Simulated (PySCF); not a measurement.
# NH$_{4}$S (charge −1): interaction-energy calculation

- system: NH$_{4}$S, charge −1, SMILES N.[SH-]
- method: CCSD(T)/aug-cc-pVDZ and MP2/aug-cc-pVTZ, aug-cc-pVQZ counterpoise interaction energy, frozen core, gas phase (PySCF 2.14.0)

The geometry comes from this level: PBE0-D3(BJ)/def2-TZVPD, rigid scan.

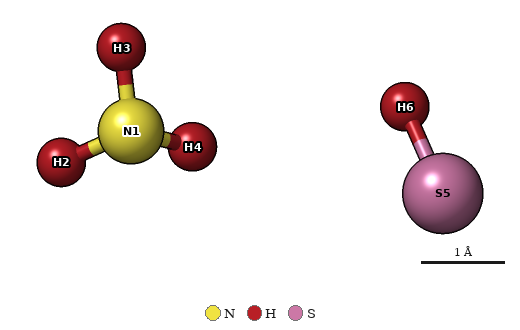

Fig. 1: The structure (ball-and-stick view, seen at a tilt; atoms are numbered from 1 in the order of the input). Bond lengths as drawn: H–N 1.02 to 1.03 Å and H–S 1.35 Å.

### Input
```
{"job": {"kind": "intercc", "basis": "aug-cc-pVDZ", "basis_mid": "aug-cc-pVTZ", "basis_large": "aug-cc-pVQZ"}, "charge": -1, "multiplicity": 1, "parts": [{"atoms": "0-3", "charge": 0, "multiplicity": 1}, {"atoms": "4-5", "charge": -1, "multiplicity": 1}]}
N     -0.181533    -0.287283     0.286454
H     -0.428868    -0.689822    -0.612021
H     -0.653819     0.611534     0.317090
H      0.819990    -0.047590     0.193287
S      5.357800     1.453776    -0.920485
H      4.985287     2.539345    -1.623155
```

The first line tells a small driver script what to run in PySCF; the rest is the geometry in Å.

Machine: 1 CPU thread, shared host.

Command:
```bash
OMP_NUM_THREADS=1 python <driver script> task.json out
```

### What the program printed
```
part 1, own basis, geometry of the cluster: E = -56.2189941178 (as before)

part 2, own basis, geometry of the cluster: E = -398.1455321866 (as before)

part 1, own basis, relaxed alone: E = -56.2202875078 (as before)

part 2, own basis, relaxed alone: E = -398.1455263469 (as before)

cluster
final grid: 5168 points
cycle   1  E = -454.3683659223  dE = -5.372e-04  |g| = 9.053e-03  |ddm| = 8.446e-02
cycle   2  E = -454.3684099676  dE = -4.405e-05  |g| = 3.424e-03  |ddm| = 2.626e-02
cycle   3  E = -454.3684166286  dE = -6.661e-06  |g| = 1.569e-03  |ddm| = 9.358e-03
cycle   4  E = -454.3684182228  dE = -1.594e-06  |g| = 4.294e-04  |ddm| = 5.288e-03
cycle   5  E = -454.3684183647  dE = -1.420e-07  |g| = 1.088e-04  |ddm| = 1.414e-03
cycle   6  E = -454.3684183809  dE = -1.618e-08  |g| = 2.213e-05  |ddm| = 5.982e-04
cycle   7  E = -454.3684183817  dE = -8.125e-10  |g| = 6.510e-06  |ddm| = 1.751e-04
converged SCF energy = -454.3684183817

part 1 in the basis of the cluster
final grid: 5168 points
cycle   1  E = -56.2189974644  dE = -3.385e-06  |g| = 3.019e-04  |ddm| = 4.765e-02
cycle   2  E = -56.2189975372  dE = -7.281e-08  |g| = 4.962e-05  |ddm| = 6.407e-03
cycle   3  E = -56.2189975397  dE = -2.437e-09  |g| = 3.551e-06  |ddm| = 1.249e-03
cycle   4  E = -56.2189975397  dE = -1.158e-11  |g| = 5.258e-07  |ddm| = 5.800e-05
converged SCF energy = -56.2189975397

part 2 in the basis of the cluster
final grid: 5168 points
cycle   1  E = -398.1455014486  dE = -4.574e-06  |g| = 3.926e-04  |ddm| = 5.004e-02
cycle   2  E = -398.1455017009  dE = -2.523e-07  |g| = 1.076e-04  |ddm| = 9.144e-03
cycle   3  E = -398.1455017289  dE = -2.798e-08  |g| = 3.380e-05  |ddm| = 2.936e-03
cycle   4  E = -398.1455017302  dE = -1.301e-09  |g| = 8.837e-06  |ddm| = 4.109e-04
cycle   5  E = -398.1455017303  dE = -1.772e-10  |g| = 2.245e-06  |ddm| = 1.279e-04
converged SCF energy = -398.1455017303

Interaction energy (kcal/mol)
  counterpoise       -2.508
  uncorrected        -2.532
  dispersion part     0.000
  deformation         0.318
  binding            -2.190

Decomposition of the uncorrected value (kcal/mol)
  electrostatic      -2.138
  Pauli               0.044
  orbital            -0.370
  dispersion          0.000
  correlation        -0.068

Charge of each part in the cluster: -0.001 -0.999
part 1, own basis, geometry of the cluster: E = -56.2226074415 (as before)

part 2, own basis, geometry of the cluster: E = -398.1488612390 (as before)

part 1, own basis, relaxed alone: E = -56.2239304631 (as before)

part 2, own basis, relaxed alone: E = -398.1488541664 (as before)

cluster
final grid: 5168 points
cycle   1  E = -454.3752999507  dE = -5.325e-04  |g| = 9.092e-03  |ddm| = 1.007e-01
cycle   2  E = -454.3753441785  dE = -4.423e-05  |g| = 3.506e-03  |ddm| = 2.578e-02
cycle   3  E = -454.3753508909  dE = -6.712e-06  |g| = 1.580e-03  |ddm| = 9.268e-03
cycle   4  E = -454.3753525362  dE = -1.645e-06  |g| = 4.470e-04  |ddm| = 5.462e-03
cycle   5  E = -454.3753526785  dE = -1.423e-07  |g| = 1.129e-04  |ddm| = 1.498e-03
cycle   6  E = -454.3753526955  dE = -1.704e-08  |g| = 2.282e-05  |ddm| = 6.498e-04
cycle   7  E = -454.3753526964  dE = -8.491e-10  |g| = 6.937e-06  |ddm| = 2.005e-04
converged SCF energy = -454.3753526964

part 1 in the basis of the cluster
final grid: 5168 points
cycle   1  E = -56.2226084385  dE = -1.072e-06  |g| = 1.668e-04  |ddm| = 5.272e-02
cycle   2  E = -56.2226084606  dE = -2.210e-08  |g| = 2.606e-05  |ddm| = 5.903e-03
cycle   3  E = -56.2226084612  dE = -6.491e-10  |g| = 1.701e-06  |ddm| = 9.254e-04
converged SCF energy = -56.2226084612

part 2 in the basis of the cluster
final grid: 5168 points
cycle   1  E = -398.1488272319  dE = -1.897e-06  |g| = 2.981e-04  |ddm| = 5.080e-02
cycle   2  E = -398.1488273786  dE = -1.467e-07  |g| = 8.859e-05  |ddm| = 1.104e-02
cycle   3  E = -398.1488273955  dE = -1.685e-08  |g| = 3.429e-05  |ddm| = 3.595e-03
cycle   4  E = -398.1488273964  dE = -9.508e-10  |g| = 6.541e-06  |ddm| = 6.499e-04
converged SCF energy = -398.1488273964

Interaction energy (kcal/mol)
  counterpoise       -2.517
  uncorrected        -2.525
  dispersion part     0.000
  deformation         0.365
  binding            -2.152

Decomposition of the uncorrected value (kcal/mol)
  electrostatic      -2.138
  Pauli               0.045
  orbital            -0.367
  dispersion          0.000
  correlation        -0.065

Charge of each part in the cluster: -0.001 -0.999
part 1 in the basis of the cluster: E(HF) = -56.204364255  E2 = -0.200230932  E(CCSD corr) = -0.215314423  (T) = -0.005569639
part 2 in the basis of the cluster: E(HF) = -398.133759807  E2 = -0.159508441  E(CCSD corr) = -0.176287373  (T) = -0.005770080
cluster: E(HF) = -454.342043343  E2 = -0.359784940  E(CCSD corr) = -0.391587211  (T) = -0.011349019

Counterpoise interaction energy (kcal/mol)
  hf_small                  -2.459
  mp2_small                 -2.488
  ccsd_small                -2.450
  ccsdt_small               -2.456
  hf_large                  -2.458
  mp2_large                 -2.517
  hf_middle                 -2.459
  mp2_middle                -2.508
  scs_mp2_large             -2.481
  mp2_limit                 -2.525
  ccsdt_less_mp2             0.032
  ccsdt_limit_estimate      -2.493
  bsse_mp2_large             0.007
```

### Results in brief

- outcome: converged
- T1 diagnostic: 0.011
- wall time: 46 s
- peak memory: 0.87 GiB

Hardware: one thread of Arm Neoverse V1. The machine was shared with other jobs.
